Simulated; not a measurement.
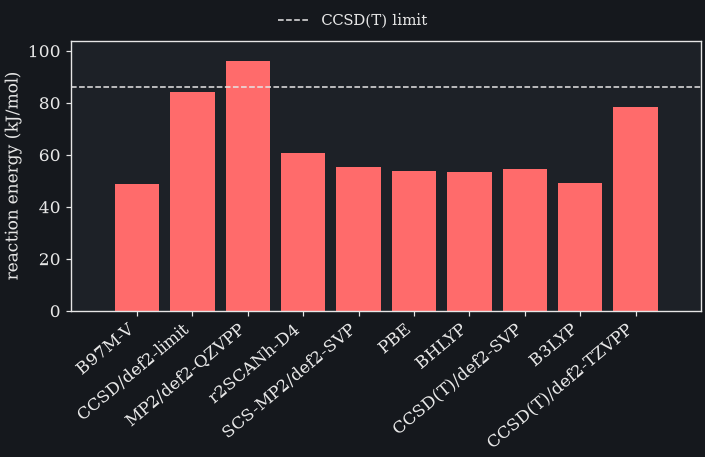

Electronic reaction energy of CH₅BClGaO (B[CH](Cl)[GaH][OH]) + HF (F) → CH₃BClF (BC(F)Cl) + GaH₃O ([OH][GaH2]) (SMILES in brackets) at several levels (functionals in def2-TZVPP unless a basis is named), isolated molecules at PBE0-D4 triple-zeta geometries, minima by their frequencies, no zero-point or thermal terms. The line is frozen-core CCSD(T) at the basis limit (MP2 extrapolated from triple and quadruple zeta, plus CCSD(T) less MP2 in a smaller set). No dispersion term is added to PBE, BHLYP and B3LYP. The distance of MP2/def2-QZVPP, SCS-MP2/def2-SVP, CCSD(T)/def2-SVP and CCSD(T)/def2-TZVPP to the limit includes basis error. The limit lies 7.7 kJ/mol from CCSD(T)/def2-TZVPP, so the line itself is uncertain by a part of that.

Q: What do zero-point energy and temperature add?

A: Zero-point change −1.1 kJ/mol; at 298.15 K and 1 bar the CCSD(T) limit plus thermal terms gives an enthalpy of reaction of 80.4 and a free energy of 77.3 kJ/mol (harmonic PBE0-D4 modes, ideal gas).

Q: Give the values.

A:
```
             level  kJ/mol  less CCSD(T) limit
            B97M-V    48.9               −37.2
   CCSD/def2-limit    84.1                −2.0
    MP2/def2-QZVPP    96.1                10.0
        r2SCANh-D4    60.8               −25.3
  SCS-MP2/def2-SVP    55.3               −30.8
               PBE    53.6               −32.5
             BHLYP    53.5               −32.6
  CCSD(T)/def2-SVP    54.7               −31.4
             B3LYP    49.1               −37.0
CCSD(T)/def2-TZVPP    78.4                −7.7
     CCSD(T) limit    86.1                 0.0
```

Note: no scalar relativity up to krypton; outer-core shells are correlated without core-valence functions, which makes the correlated values less sure; one conformer of each flexible molecule.
